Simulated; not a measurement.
# Atoms in LaN

LaN (space group F4̄3m, No. 216), with a = 5.505 Å. Cell and atoms were relaxed with LDA.

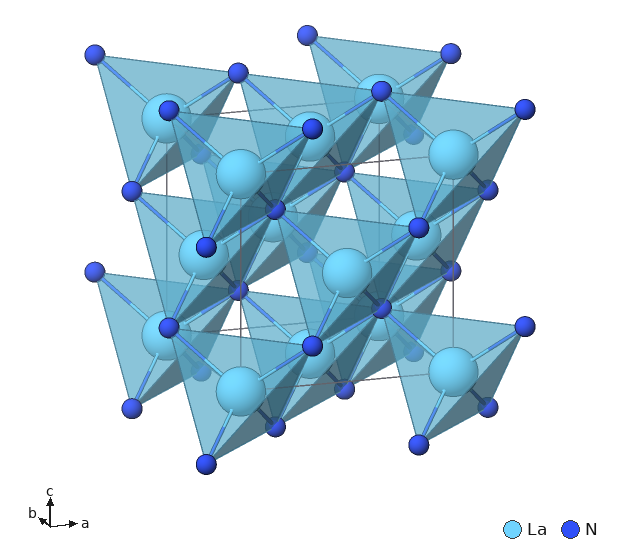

The La atoms sit inside the shaded polyhedra. Thin lines mark the conventional cell. Atoms beyond the cell are drawn where they complete the neighbours of those inside.

Each La has four N neighbours, 2.38 Å away, at the corners of a regular tetrahedron. The LaN₄ tetrahedra share corners with one another. Each N is bound to four La. Taken together, the bonds run through the whole crystal in three dimensions.

The conventional cell holds 4 formula units in 166.8 Å³, which makes a density of 6.09 g/cm³. This arrangement was built for the calculation; it isn't taken from a measured crystal.

The run (cell relaxation, LDA, LaN, 2 atoms, k-mesh 8×8×8, cutoff 420 eV) took 11 s on 4 threads of Arm Neoverse V2, overloaded host.
